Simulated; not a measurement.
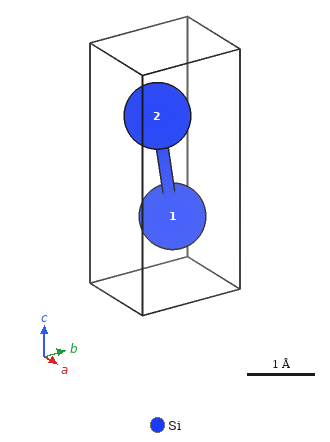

*The structure as given in the input (ball-and-stick view of the cell of the calculation, seen slightly off an axis; atoms are numbered from 1 in the order of the input). An atom can appear more than once, as a periodic image.*

**Si: geometry relaxation (part 1 of 2)**

System: Si (2 atoms in the cell).
Method: DFT, PBEsol, PAW with the program's default frozen-core files, scalar-relativistic, no spin polarisation.

The structure was built on a prototype by a generator; it need not be a known phase. Its volume is 0.58 times that of the source entry. It belongs to a series of runs on one base structure; here: hcp relaxed under pressure, PAW files. Figures and captions count atoms from 1; the log counts them from 0 in places.

Log
```
Engine: dft, aarch64-unknown-linux-gnu
Pseudopotentials: kind: paw
Pseudopotential: Si, paw, valence charge 4, recommended cutoff 420 eV (normal), Si.paw
Functional definition: PBEsol
  exchange = pbesol_x
  correlation = pbesol_c
Crystal: 2 atoms, lattice volume = 16.475 Å³
Basis set: ecut = 420 eV, 313 PW (Γ), exchange–correlation on 32×32×50 points (8 copies of the dense FFT grid, shifted against one another)
Bands: 8, of which v1, the nominal top of the filled ones, is band 4 counted from 1 (3 counted from 0)
Symmetry: 24 space group operations
Space group: P63/mmc (ITA 194), of the structure as read, at distance tolerance 2.5e-5 Å
k-points: 222 of 3240
Non-local potential: Si, projectors of the file, l = 0: 2, l = 1: 2, l = 2: 2
PAW form: soft (Blöchl's): semilocal exchange-correlation on the pseudo side does not see the compensation charge
PAW frozen core: Si, regenerated for the run's functional, and the local potential with it (the file was generated under x = pbe(κ = 0.804, μ = 0.2195149727645171), c = pbe(β = 0.06672455060314922))
PAW one-centre angular grid: Si, 110 points (default); XC on 64 Gauss nodes
Initial density: superposition of atomic densities (neutral atoms: chi_scale 0, normalization atom), corrected by the library's trained network
Initial wavefunctions: pseudopotential atomic-orbital guess
Functional: x = pbesol(κ = 0.804, μ = 0.12345679012345678), c = pbesol(β = 0.046)
SCF iter   1: F=—  HF=-1238.525811 eV  |F-HF|=—  |Δ(HF+E_count)|=         —  Δρ=9.65e-3  dr2=1.13e-2  ethr=1.77e-3  ⟨swp⟩=5.9  Hψ=15023  notcnv=0
preconditioner: auto → none  [metal: Δε(μ)=0.010 eV  Ē_g=14.634 eV  σ=0.100 eV  W_gap=0.02  n_scr=2 (ndim 8)  ℏωp=25.9 eV  f_vac=0.000  D(μ)=0.83/eV (n_scr^D=2)  sad-step TF]
SCF iter   2: F=—  HF=-1238.522741 eV  |F-HF|=—  |Δ(HF+E_count)|=   3.07e-3  Δρ=5.85e-3  dr2=4.23e-3  ethr=1.41e-4  ⟨swp⟩=1.1  Hψ=3575  notcnv=0  defer=3
SCF iter   3: F=—  HF=-1238.520822 eV  |F-HF|=—  |Δ(HF+E_count)|=   1.92e-3  Δρ=1.39e-4  dr2=9.84e-7  ethr=5.29e-5  ⟨swp⟩=2.0  Hψ=2602  notcnv=0  defer=3
SCF iter   4: F=—  HF=-1238.520811 eV  |F-HF|=—  |Δ(HF+E_count)|=   1.16e-5  Δρ=1.57e-5  dr2=1.64e-8  ethr=1.23e-8  ⟨swp⟩=2.0  Hψ=2681  notcnv=0  defer=3
iter 5 did not close the SCF: its close was put off for the readings that it lacked (scf_convergence_deferred on its scf_iter line)
SCF iter   5: F=-1238.520811 eV  HF=-1238.520811 eV  |F-HF|=1.64e-11  |Δ(HF+E_count)|=   1.88e-8  Δρ=1.07e-6  dr2=7.63e-11  ethr=2.05e-10  ⟨swp⟩=1.8  Hψ=2342  notcnv=0  defer=3
SCF iter   6: F=-1238.520811 eV  HF=-1238.520811 eV  |F-HF|=0.00e0  |Δ(HF+E_count)|=  4.46e-11  Δρ=9.46e-8  dr2=8.42e-13  ethr=1.00e-12  ⟨swp⟩=4.5  Hψ=8575  notcnv=0
SCF 1 converged in 6 iterations: F = -1238.520811 eV  dr2 = 8.42e-13
  greatest PAW one-centre occupation: 0.696 electrons in one spin orbital (limit 2), on the Si atom at site 1 (counted from 0), in its partial waves of l = 0
relax step   1: F+E_penalty+E_count = -1238.52081082 eV  Δ(F+E_penalty+E_count) = +0.000e0 eV  max|allowed force component| = 2.614e-16 eV/Å  Δτ_max = 0.0000 Å  P = +166.907 GPa  Ω = 16.475 Å³  (6 SCF iters, accepted)
Crystal: 2 atoms, lattice volume = 16.586 Å³
Initial density: handed on by an earlier stage of this run
Initial wavefunctions: those handed on with the density
iter 1 solved again at ethr=1.18e-5 eV; its pass at ethr=3.10e-3 eV (dr2=9.46e-4 eV) is discarded
SCF iter   1: F=—  HF=-1238.652115 eV  |F-HF|=—  |Δ(HF+E_count)|=         —  Δρ=2.68e-3  dr2=9.42e-4  ethr=1.18e-5  ⟨swp⟩=1.1  Hψ=15211  notcnv=0
preconditioner: auto → none  [metal: Δε(μ)=0.018 eV  Ē_g=14.592 eV  σ=0.100 eV  W_gap=0.05  n_scr=2 (ndim 8)  ℏωp=25.8 eV  f_vac=0.000  D(μ)=0.81/eV (n_scr^D=2)]
SCF iter   2: F=—  HF=-1238.651767 eV  |F-HF|=—  |Δ(HF+E_count)|=   3.48e-4  Δρ=9.68e-4  dr2=1.21e-4  ethr=1.18e-5  ⟨swp⟩=1.0  Hψ=1781  notcnv=0
SCF iter   3: F=—  HF=-1238.651702 eV  |F-HF|=—  |Δ(HF+E_count)|=   6.48e-5  Δρ=4.62e-5  dr2=1.59e-7  ethr=2.50e-9  ⟨swp⟩=7.9  Hψ=14056  notcnv=0
SCF iter   4: F=-1238.651702 eV  HF=-1238.651702 eV  |F-HF|=1.41e-9  |Δ(HF+E_count)|=   1.31e-9  Δρ=5.92e-6  dr2=4.19e-9  ethr=1.99e-9  ⟨swp⟩=5.2  Hψ=9023  notcnv=0
SCF 2 converged in 4 iterations: F = -1238.651702 eV  dr2 = 4.19e-9
  greatest PAW one-centre occupation: 0.694 electrons in one spin orbital (limit 2), on the Si atom at site 1 (counted from 0), in its partial waves of l = 0
relax step   2: F+E_penalty+E_count = -1238.65170213 eV  Δ(F+E_penalty+E_count) = -1.309e-1 eV  max|allowed force component| = 9.252e-18 eV/Å  Δτ_max = 0.0000 Å  P = +162.278 GPa  Ω = 16.586 Å³  energy of the carried Pulay correction = -7.412e-5 eV  (4 SCF iters, dr2 threshold 2.00e-7 eV, accepted)
Crystal: 2 atoms, lattice volume = 16.688 Å³
Basis set: ecut = 420 eV, 337 PW (Γ), exchange–correlation on 32×32×50 points (8 copies of the dense FFT grid, shifted against one another)
iter 1 solved again at ethr=3.01e-4 eV; its pass at ethr=3.10e-3 eV (dr2=2.41e-2 eV) is discarded
SCF iter   1: F=—  HF=-1238.756751 eV  |F-HF|=—  |Δ(HF+E_count)|=         —  Δρ=1.31e-2  dr2=2.40e-2  ethr=3.01e-4  ⟨swp⟩=1.0  Hψ=17042  notcnv=0
preconditioner: auto → none  [metal: Δε(μ)=0.018 eV  Ē_g=14.635 eV  σ=0.100 eV  W_gap=0.04  n_scr=2 (ndim 8)  ℏωp=25.7 eV  f_vac=0.000  D(μ)=0.48/eV (n_scr^D=2)]
SCF iter   2: F=—  HF=-1238.747698 eV  |F-HF|=—  |Δ(HF+E_count)|=   9.05e-3  Δρ=4.57e-3  dr2=2.91e-3  ethr=3.00e-4  ⟨swp⟩=1.1  Hψ=1796  notcnv=0
SCF iter   3: F=—  HF=-1238.746502 eV  |F-HF|=—  |Δ(HF+E_count)|=   1.20e-3  Δρ=1.69e-4  dr2=1.87e-6  ethr=3.64e-5  ⟨swp⟩=2.0  Hψ=2473  notcnv=0
SCF iter   4: F=—  HF=-1238.746493 eV  |F-HF|=—  |Δ(HF+E_count)|=   9.22e-6  Δρ=2.23e-5  dr2=5.68e-8  ethr=2.50e-9  ⟨swp⟩=10.0  Hψ=13426  notcnv=0
SCF iter   5: F=-1238.746493 eV  HF=-1238.746493 eV  |F-HF|=3.82e-11  |Δ(HF+E_count)|=   1.57e-8  Δρ=1.68e-6  dr2=1.88e-10  ethr=7.10e-10  ⟨swp⟩=5.0  Hψ=8739  notcnv=0
SCF 3 converged in 5 iterations: F = -1238.746493 eV  dr2 = 1.88e-10
  greatest PAW one-centre occupation: 0.693 electrons in one spin orbital (limit 2), on the Si atom at site 1 (counted from 0), in its partial waves of l = 0
relax step   3: F+E_penalty+E_count = -1238.74649323 eV  Δ(F+E_penalty+E_count) = -9.479e-2 eV  max|allowed force component| = 1.249e-16 eV/Å  Δτ_max = 0.0000 Å  P = +159.789 GPa  Ω = 16.688 Å³  energy of the carried Pulay correction = -1.696e-4 eV  (5 SCF iters, dr2 threshold 2.00e-7 eV, rejected (line search))
Crystal: 2 atoms, lattice volume = 16.664 Å³
iter 1 solved again at ethr=9.43e-5 eV; its pass at ethr=3.10e-3 eV (dr2=7.54e-3 eV) is discarded
SCF iter   1: F=—  HF=-1238.759131 eV  |F-HF|=—  |Δ(HF+E_count)|=         —  Δρ=7.44e-3  dr2=7.53e-3  ethr=9.43e-5  ⟨swp⟩=1.0  Hψ=16244  notcnv=0
preconditioner: auto → none  [metal: Δε(μ)=0.067 eV  Ē_g=14.590 eV  σ=0.100 eV  W_gap=0.16  n_scr=2 (ndim 8)  ℏωp=25.7 eV  f_vac=0.000  D(μ)=0.49/eV (n_scr^D=2)]
SCF iter   2: F=—  HF=-1238.756352 eV  |F-HF|=—  |Δ(HF+E_count)|=   2.78e-3  Δρ=2.65e-3  dr2=9.43e-4  ethr=9.41e-5  ⟨swp⟩=1.1  Hψ=1793  notcnv=0
SCF iter   3: F=—  HF=-1238.755972 eV  |F-HF|=—  |Δ(HF+E_count)|=   3.80e-4  Δρ=9.62e-5  dr2=6.07e-7  ethr=1.18e-5  ⟨swp⟩=1.8  Hψ=2387  notcnv=0
SCF iter   4: F=—  HF=-1238.755961 eV  |F-HF|=—  |Δ(HF+E_count)|=   1.13e-5  Δρ=1.14e-5  dr2=1.35e-8  ethr=7.58e-9  ⟨swp⟩=2.3  Hψ=2700  notcnv=0
SCF iter   5: F=-1238.755961 eV  HF=-1238.755961 eV  |F-HF|=1.75e-11  |Δ(HF+E_count)|=   3.20e-9  Δρ=8.08e-7  dr2=3.50e-11  ethr=1.00e-12  ⟨swp⟩=4.9  Hψ=9176  notcnv=0
SCF 4 converged in 5 iterations: F = -1238.755961 eV  dr2 = 3.50e-11
relax step   4: F+E_penalty+E_count = -1238.75596053 eV  Δ(F+E_penalty+E_count) = -1.043e-1 eV  max|allowed force component| = 1.850e-17 eV/Å  Δτ_max = 0.0000 Å  P = +159.297 GPa  Ω = 16.664 Å³  energy of the carried Pulay correction = -1.350e-4 eV  (5 SCF iters, accepted)
Crystal: 2 atoms, lattice volume = 16.651 Å³
iter 1 solved again at ethr=3.69e-6 eV; its pass at ethr=3.10e-3 eV (dr2=2.95e-4 eV) is discarded
SCF iter   1: F=—  HF=-1238.744930 eV  |F-HF|=—  |Δ(HF+E_count)|=         —  Δρ=1.47e-3  dr2=2.95e-4  ethr=3.69e-6  ⟨swp⟩=1.3  Hψ=14895  notcnv=0
preconditioner: auto → none  [metal: Δε(μ)=0.098 eV  Ē_g=14.612 eV  σ=0.100 eV  W_gap=0.23  n_scr=2 (ndim 8)  ℏωp=25.7 eV  f_vac=0.000  D(μ)=0.42/eV (n_scr^D=2)]
SCF iter   2: F=—  HF=-1238.744821 eV  |F-HF|=—  |Δ(HF+E_count)|=   1.08e-4  Δρ=5.29e-4  dr2=3.74e-5  ethr=3.69e-6  ⟨swp⟩=1.0  Hψ=1781  notcnv=0
SCF iter   3: F=—  HF=-1238.744792 eV  |F-HF|=—  |Δ(HF+E_count)|=   2.90e-5  Δρ=2.09e-5  dr2=3.15e-8  ethr=2.50e-9  ⟨swp⟩=7.3  Hψ=12806  notcnv=0
SCF iter   4: F=-1238.744792 eV  HF=-1238.744792 eV  |F-HF|=5.73e-10  |Δ(HF+E_count)|=   8.30e-9  Δρ=3.29e-6  dr2=1.30e-9  ethr=3.94e-10  ⟨swp⟩=4.3  Hψ=8110  notcnv=0
SCF 5 converged in 4 iterations: F = -1238.744792 eV  dr2 = 1.30e-9
relax step   5: F+E_penalty+E_count = -1238.74479238 eV  Δ(F+E_penalty+E_count) = +1.117e-2 eV  max|allowed force component| = 2.128e-16 eV/Å  Δτ_max = 0.0000 Å  P = +159.942 GPa  Ω = 16.651 Å³  energy of the carried Pulay correction = -1.311e-4 eV  (4 SCF iters, dr2 threshold 2.00e-7 eV, accepted)
Crystal: 2 atoms, lattice volume = 16.648 Å³
iter 1 solved again at ethr=5.64e-8 eV; its pass at ethr=3.10e-3 eV (dr2=4.51e-6 eV) is discarded
SCF iter   1: F=—  HF=-1238.741785 eV  |F-HF|=—  |Δ(HF+E_count)|=         —  Δρ=1.81e-4  dr2=4.51e-6  ethr=5.64e-8  ⟨swp⟩=1.3  Hψ=14641  notcnv=0
preconditioner: auto → none  [metal: Δε(μ)=0.073 eV  Ē_g=14.612 eV  σ=0.100 eV  W_gap=0.18  n_scr=2 (ndim 8)  ℏωp=25.7 eV  f_vac=0.000  D(μ)=0.43/eV (n_scr^D=2)]
SCF iter   2: F=—  HF=-1238.741772 eV  |F-HF|=—  |Δ(HF+E_count)|=   1.32e-5  Δρ=6.45e-5  dr2=5.65e-7  ethr=5.63e-8  ⟨swp⟩=1.0  Hψ=1776  notcnv=0
SCF iter   3: F=-1238.741772 eV  HF=-1238.741772 eV  |F-HF|=8.91e-11  |Δ(HF+E_count)|=   2.30e-7  Δρ=2.23e-6  dr2=3.52e-10  ethr=2.50e-9  ⟨swp⟩=8.2  Hψ=10153  notcnv=0
SCF 6 converged in 3 iterations: F = -1238.741772 eV  dr2 = 3.52e-10
relax step   6: F+E_penalty+E_count = -1238.74177166 eV  Δ(F+E_penalty+E_count) = +3.021e-3 eV  max|allowed force component| = 1.850e-16 eV/Å  Δτ_max = 0.0000 Å  P = +160.040 GPa  Ω = 16.648 Å³  energy of the carried Pulay correction = -1.287e-4 eV  (3 SCF iters, dr2 threshold 2.00e-7 eV, accepted)
Basis set: ecut = 420 eV, 337 PW (Γ), exchange–correlation on 32×32×54 points (8 copies of the dense FFT grid, shifted against one another)
Initial wavefunctions: pseudopotential atomic-orbital guess (no wavefunctions were taken with the density)
iter 1 solved again at ethr=2.63e-9 eV; its pass at ethr=3.10e-3 eV (dr2=2.11e-7 eV) is discarded
SCF iter   1: F=—  HF=-1238.742040 eV  |F-HF|=—  |Δ(HF+E_count)|=         —  Δρ=6.54e-5  dr2=5.05e-8  ethr=2.63e-9  ⟨swp⟩=3.5  Hψ=20751  notcnv=0
preconditioner: auto → none  [metal: Δε(μ)=0.074 eV  Ē_g=14.612 eV  σ=0.100 eV  W_gap=0.18  n_scr=2 (ndim 8)  ℏωp=25.7 eV  f_vac=0.000  D(μ)=0.43/eV (n_scr^D=2)]
SCF iter   2: F=—  HF=-1238.742028 eV  |F-HF|=—  |Δ(HF+E_count)|=   1.14e-5  Δρ=3.28e-5  dr2=1.27e-8  ethr=6.31e-10  ⟨swp⟩=1.0  Hψ=1790  notcnv=0
SCF iter   3: F=-1238.742028 eV  HF=-1238.742028 eV  |F-HF|=4.32e-12  |Δ(HF+E_count)|=   3.12e-8  Δρ=4.69e-7  dr2=1.56e-11  ethr=1.00e-12  ⟨swp⟩=5.5  Hψ=8822  notcnv=0
SCF 7 converged in 3 iterations: F = -1238.742028 eV  dr2 = 1.56e-11
relax step   7: F+E_penalty+E_count = -1238.74202824 eV  Δ(F+E_penalty+E_count) = -2.566e-4 eV  max|allowed force component| = 1.943e-16 eV/Å  Δτ_max = 0.0000 Å  P = +160.057 GPa  Ω = 16.648 Å³  stress off target by 1.13e-1 GPa  SCF on the basis re-selected at this cell (its energy is not comparable with the rows above)  (3 SCF iters)
basis re-selected at this cell: Δ(F+E_penalty+E_count) = -2.566e-4 eV, ΔP = +0.017 GPa vs the last step (what re-selecting the basis moved, of the pressure what is left beyond the Pulay correction that the steps carried, after the strain that the cell walked since its last selection, with what the two solves' SCF thresholds leave and, on support functions, any second-order correction that the steps lacked; it is no measure of the basis error at this ecutwfc). The dense FFT grid was sized anew with the basis: this SCF ran on 16×16×27 points, the steps before it on 16×16×25, so part of this shift can come from that change (see relax.cell in the input reference). This SCF's stress stands 1.13e-1 GPa from its target on what of the cell is left free (relax.cell.stress_tol is 8.00e-2 GPa) and its largest allowed force component is 1.94e-16 eV/Å (relax.f_tol is 5.00e-3 eV/Å): not within both, so this SCF does not close the relaxation
Crystal: 2 atoms, lattice volume = 16.650 Å³
iter 1 solved again at ethr=6.57e-10 eV; its pass at ethr=3.10e-3 eV (dr2=5.25e-8 eV) is discarded
SCF iter   1: F=—  HF=-1238.743483 eV  |F-HF|=—  |Δ(HF+E_count)|=         —  Δρ=1.95e-5  dr2=5.23e-8  ethr=6.57e-10  ⟨swp⟩=1.3  Hψ=14657  notcnv=0
preconditioner: auto → none  [metal: Δε(μ)=0.077 eV  Ē_g=14.611 eV  σ=0.100 eV  W_gap=0.19  n_scr=2 (ndim 8)  ℏωp=25.7 eV  f_vac=0.000  D(μ)=0.43/eV (n_scr^D=2)]
SCF iter   2: F=-1238.743471 eV  HF=-1238.743471 eV  |F-HF|=4.20e-9  |Δ(HF+E_count)|=   1.16e-5  Δρ=7.10e-6  dr2=6.86e-9  ethr=4.00e-10  ⟨swp⟩=5.1  Hψ=8738  notcnv=0
SCF 8 converged in 2 iterations: F = -1238.743471 eV  dr2 = 6.86e-9
relax step   8: F+E_penalty+E_count = -1238.74347101 eV  Δ(F+E_penalty+E_count) = -1.443e-3 eV  max|allowed force component| = 7.401e-17 eV/Å  Δτ_max = 0.0000 Å  P = +160.002 GPa  Ω = 16.650 Å³  energy of the carried Pulay correction = -7.492e-7 eV  (2 SCF iters, dr2 threshold 3.20e-8 eV, accepted)
iter 1 solved again at ethr=1.90e-9 eV; its pass at ethr=3.10e-3 eV (dr2=1.52e-7 eV) is discarded
SCF iter   1: F=—  HF=-1238.743484 eV  |F-HF|=—  |Δ(HF+E_count)|=         —  Δρ=6.96e-6  dr2=6.61e-9  ethr=1.90e-9  ⟨swp⟩=3.5  Hψ=20789  notcnv=0
SCF iter   2: F=—  HF=-1238.743472 eV  |F-HF|=—  |Δ(HF+E_count)|=   1.16e-5  Δρ=2.75e-6  dr2=9.73e-10  ethr=8.26e-11  ⟨swp⟩=2.0  Hψ=2675  notcnv=0
SCF iter   3: F=-1238.743472 eV  HF=-1238.743472 eV  |F-HF|=2.27e-13  |Δ(HF+E_count)|=  4.58e-10  Δρ=1.60e-7  dr2=2.60e-12  ethr=1.00e-12  ⟨swp⟩=4.6  Hψ=8926  notcnv=0
SCF 9 converged in 3 iterations: F = -1238.743472 eV  dr2 = 2.60e-12
relax step   9: F+E_penalty+E_count = -1238.74347214 eV  Δ(F+E_penalty+E_count) = -1.128e-6 eV  max|allowed force component| = 5.551e-17 eV/Å  Δτ_max = 0.0000 Å  P = +160.002 GPa  Ω = 16.650 Å³  stress off target by 2.93e-3 GPa  SCF on the basis re-selected at this cell (its energy is not comparable with the rows above)  (3 SCF iters)
```

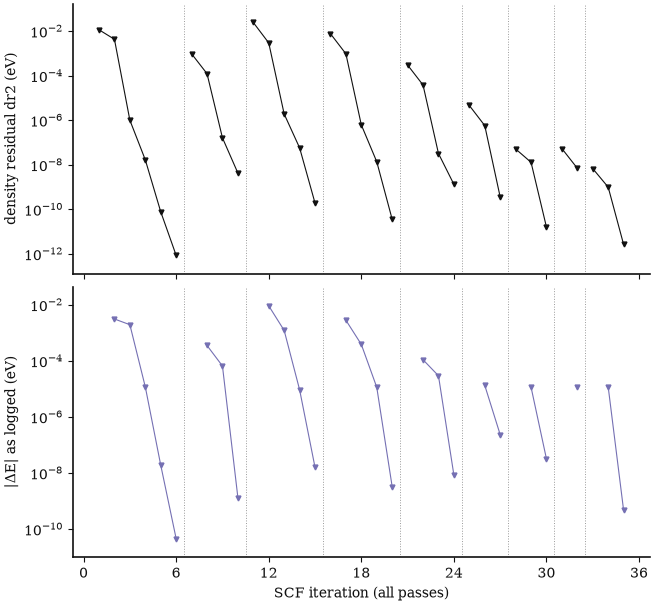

*Convergence of the self-consistent field: density residual dr2 and size of the energy change against the SCF iteration. The dotted lines part the SCF passes of the relaxation: geometry steps, rejected trials and re-solves on a re-selected basis.*

The 9 passes take 2 to 6 iterations each, 35 in all.

The run behind this (2 atoms in its input) took 19 s on one thread of Arm Neoverse V2, with a peak memory of 0.31 GiB. Command: `dft run input.yaml --threads 1 --pin off --max-ram 3584MiB --backend cpu --events-out ev --progress --plain --runs-dir out`. The host was shared with other jobs. The program was a development build.
